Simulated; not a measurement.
**Geometry relaxation of SiHF2**

- system: SiHF2, multiplicity 2
- method: r2SCAN/def2-SVP, UKS

Figures and captions count atoms from 1; the log counts them from 0 in places.

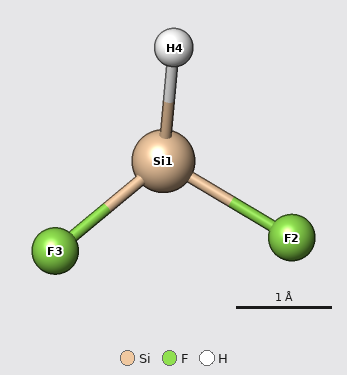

Fig. 1: The input geometry (ball-and-stick view, seen at a tilt; atoms are numbered from 1 in the order of the input). Bond lengths as drawn: F–Si 1.57 Å and H–Si 1.46 Å.

## Input file
```yaml
basis:
  gaussian:
    orbitals: def2-SVP
crystal:
  periodic: [false, false, false]
  atoms:
    - {symbol: Si, position_ang: [0.040700, 0.001700, -0.001800]}
    - {symbol: F, position_ang: [-0.597100, 1.281400, -0.657200]}
    - {symbol: F, position_ang: [-0.495900, -1.263300, -0.767200]}
    - {symbol: H, position_ang: [1.499400, 0.062400, -0.065100]}
magnetization:
  spin_polarized: true
  initial_magnetization: 1
hamiltonian:
  xc: r2scan
relax: {}
```

Machine: 1 thread of Arm Neoverse V2, 24 GiB of memory available, shared host.

Command:
```bash
dft run job.yaml --threads 1 --pin off --max-ram 3480MiB --events-out events.jsonl --progress --plain --runs-dir runs
```

## Output
```
The last accepted step is kept in runs//last_step.txt (removed where the run ends without a failure and the disk answers)
Functional definition: r2SCAN
  name "r2SCAN"
  parameter k0 = 0.174
  parameter k1 = 0.065
  parameter a1 = 4.9479
  exchange = r2scan_x(k0 = k0, k1 = k1, a1 = a1)
  correlation = r2scan_c
550 factors; their error is unknown
mean field evaluation 1: about -13316.8576 eV, gradient 2.8e1 eV
mean field evaluation 2: about -13311.7607 eV, gradient 4.9e1 eV
mean field evaluation 4: about -13319.2064 eV, gradient 3.9e-1 eV
mean field evaluation 8: about -13319.1663 eV, gradient 7.0e-3 eV
mean field -13319.16633987 eV, -489.4703349349 hartree, gradient 3.9e-5 eV, S^2 0.751955; 0 other end points of the search recorded, 0 dependent functions left out
the calculation of the forces begins
reference -13319.16634855 eV, -489.4703352540 hartree; 17, 16 occupied and 34, 35 virtual orbitals, 550 factors
relax step   1: F+E_penalty+E_count = -13319.16633987 eV  Δ(F+E_penalty+E_count) = +0.000e0 eV  max|allowed force component| = 2.229e0 eV/Å  Δτ_max = 0.0000 Å  (26 SCF iters, accepted)
these checks for a lower state are left out or cut short: starts, cluster_reference, orbital_swaps, neighbouring_geometries, increment
550 factors; their error is unknown
mean field evaluation 16: about -13319.2967 eV, gradient 5.7e-2 eV
mean field -13319.25506049 eV, -489.4735953578 hartree, gradient 1.3e-5 eV, S^2 0.752322; 0 other end points of the search recorded, 0 dependent functions left out
the calculation of the forces begins
reference -13319.25506902 eV, -489.4735956713 hartree; 17, 16 occupied and 34, 35 virtual orbitals, 550 factors
relax step   2: F+E_penalty+E_count = -13319.25506049 eV  Δ(F+E_penalty+E_count) = -8.872e-2 eV  max|allowed force component| = 8.795e-1 eV/Å  Δτ_max = 0.0540 Å  (30 SCF iters, accepted)
these checks for a lower state are left out or cut short: starts, cluster_reference, orbital_swaps, neighbouring_geometries, increment
550 factors; their error is unknown
mean field -13319.28251372 eV, -489.4746042453 hartree, gradient 1.8e-5 eV, S^2 0.752413; 0 other end points of the search recorded, 0 dependent functions left out
the calculation of the forces begins
reference -13319.28252217 eV, -489.4746045559 hartree; 17, 16 occupied and 34, 35 virtual orbitals, 550 factors
relax step   3: F+E_penalty+E_count = -13319.28251372 eV  Δ(F+E_penalty+E_count) = -2.745e-2 eV  max|allowed force component| = 1.251e-1 eV/Å  Δτ_max = 0.0241 Å  (30 SCF iters, accepted)
these checks for a lower state are left out or cut short: starts, cluster_reference, orbital_swaps, neighbouring_geometries, increment
550 factors; their error is unknown
mean field evaluation 32: about -13319.2829 eV, gradient 2.6e-5 eV
mean field -13319.28285503 eV, -489.4746167880 hartree, gradient 1.6e-5 eV, S^2 0.752434; 0 other end points of the search recorded, 0 dependent functions left out
the calculation of the forces begins
reference -13319.28286346 eV, -489.4746170980 hartree; 17, 16 occupied and 34, 35 virtual orbitals, 550 factors
relax step   4: F+E_penalty+E_count = -13319.28285503 eV  Δ(F+E_penalty+E_count) = -3.413e-4 eV  max|allowed force component| = 2.475e-2 eV/Å  Δτ_max = 0.0054 Å  (31 SCF iters, accepted)
these checks for a lower state are left out or cut short: starts, cluster_reference, orbital_swaps, neighbouring_geometries, increment
550 factors; their error is unknown
mean field -13319.28289993 eV, -489.4746184383 hartree, gradient 1.0e-5 eV, S^2 0.752428; 0 other end points of the search recorded, 0 dependent functions left out
the calculation of the forces begins
reference -13319.28290837 eV, -489.4746187484 hartree; 17, 16 occupied and 34, 35 virtual orbitals, 550 factors
relax step   5: F+E_penalty+E_count = -13319.28289993 eV  Δ(F+E_penalty+E_count) = -4.491e-5 eV  max|allowed force component| = 3.888e-3 eV/Å  Δτ_max = 0.0016 Å  (24 SCF iters, accepted)
```

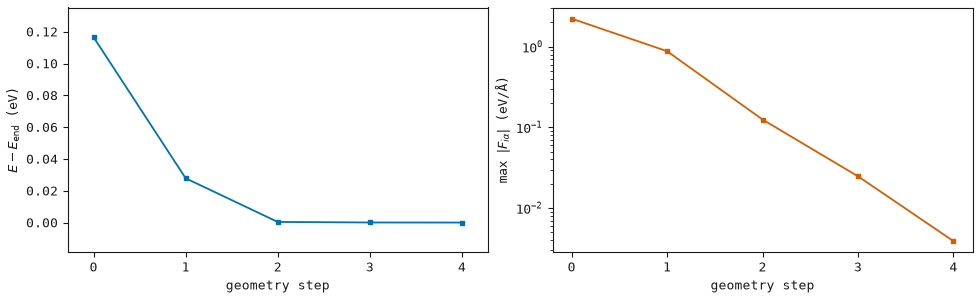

Fig. 2: Progress of the relaxation, step by step (the first geometry is step 0 here and step 1 in the log).

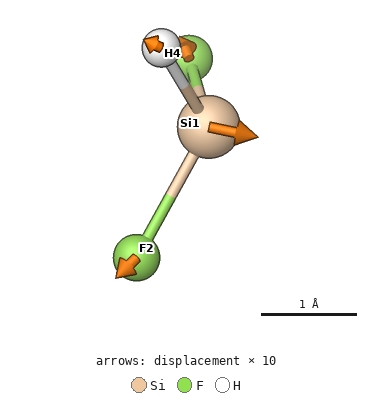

Fig. 3: The starting structure with the displacements as orange arrows, magnified 10 times (ball-and-stick view, seen at an oblique angle). The two geometries are laid on each other by the best rigid fit. Si1 moves most after the best rigid fit: 0.054 Å. By element the largest moves are Si 0.054 Å, F 0.033 Å, H 0.023 Å. Among the contacts that change: Si1–F2 1.573 → 1.621 Å, Si1–H4 1.461 → 1.501 Å. Among the angles that change: F2–Si1–H4 110.7° → 107.8°. Over 4 geometry steps the energy falls by 0.117 eV. The largest force component goes from 2.2 to 0.0039 eV/Å. (Atoms are counted from 1 in the order of the input.)

```
550 factors; their error is unknown
mean field -13319.28289993 eV, -489.4746184383 hartree, gradient 1.0e-5 eV, S^2 0.752428; 1 other end points of the search recorded, 0 dependent functions left out
the calculation of the forces begins
reference -13319.28290837 eV, -489.4746187484 hartree; 17, 16 occupied and 34, 35 virtual orbitals, 550 factors
Total energy: -13319.28290837 eV, -489.4746187484 hartree
Atom 0 at     0.021640    -0.001275     0.049153 Å, force     0.003888     0.000182    -0.000627 eV/Å
Atom 1 at    -0.596663     1.310642    -0.673938 Å, force    -0.001446    -0.001335    -0.000423 eV/Å
Atom 2 at    -0.493229    -1.290869    -0.786394 Å, force    -0.001549     0.001247    -0.000311 eV/Å
Atom 3 at     1.515351     0.063702    -0.080121 Å, force    -0.000893    -0.000094     0.001361 eV/Å
Dipole moment:     0.180414    -0.003951     0.257349 e Å
```

## Trajectory as extended XYZ (Å, eV, eV/Å), 5 frames, from step=1 to step=5
```
4
Properties=species:S:1:pos:R:3:forces:R:3 step=1 energy=-13319.16634
Si    0.0407    0.0017   -0.0018    0.4219  -0.0800   2.2286
F    -0.5971    1.2814   -0.6572   -0.6137   1.4870  -0.9134
F    -0.4959   -1.2633   -0.7672   -0.4970  -1.4464  -1.0399
H     1.4994    0.0624   -0.0651    0.6887   0.0394  -0.2753
4
Properties=species:S:1:pos:R:3:forces:R:3 step=2 energy=-13319.25506
Si    0.0141   -0.0014    0.0451    0.5459  -0.0166   0.8795
F    -0.5826    1.2928   -0.6687   -0.4115   0.8059  -0.4239
F    -0.4805   -1.2725   -0.7796   -0.3478  -0.7963  -0.4930
H     1.4961    0.0633   -0.0881    0.2135   0.0069   0.0374
4
Properties=species:S:1:pos:R:3:forces:R:3 step=3 energy=-13319.28251
Si    0.0215   -0.0011    0.0444    0.0717  -0.0026   0.1251
F    -0.5977    1.3112   -0.6724   -0.0203   0.0460  -0.0514
F    -0.4942   -1.2916   -0.7850   -0.0168  -0.0428  -0.0552
H     1.5176    0.0637   -0.0783   -0.0347  -0.0006  -0.0184
4
Properties=species:S:1:pos:R:3:forces:R:3 step=4 energy=-13319.28285
Si    0.0203   -0.0014    0.0497    0.0247   0.0014  -0.0106
F    -0.5955    1.3117   -0.6737   -0.0088  -0.0070  -0.0001
F    -0.4920   -1.2918   -0.7862   -0.0093   0.0063   0.0005
H     1.5143    0.0637   -0.0811   -0.0067  -0.0007   0.0102
4
Properties=species:S:1:pos:R:3:forces:R:3 step=5 energy=-13319.28290
Si    0.0216   -0.0013    0.0492    0.0039   0.0002  -0.0006
F    -0.5967    1.3106   -0.6739   -0.0014  -0.0013  -0.0004
F    -0.4932   -1.2909   -0.7864   -0.0015   0.0012  -0.0003
H     1.5154    0.0637   -0.0801   -0.0009  -0.0001   0.0014
```

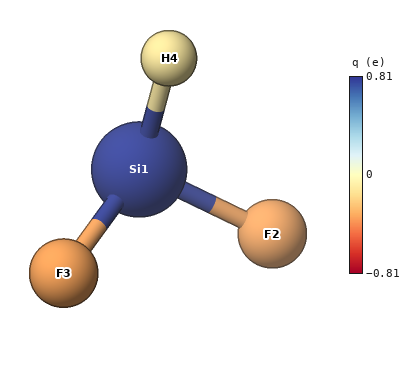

Fig. 4: Mulliken charges, as the colour of each atom (ball-and-stick view, seen at a tilt; atoms are numbered from 1 in the order of the input). By element: Si +0.77, F −0.34 and H −0.10 e.

## Summary

```csv
quantity,value
outcome,converged
total energy,−489.474619 hartree
basis functions,51
largest force,0.004 eV/Å
⟨S²⟩,0.752
SCF solution under orbital rotations,stable
dipole moment,1.51 D
wall time,21 s
peak memory,0.14 GiB
```
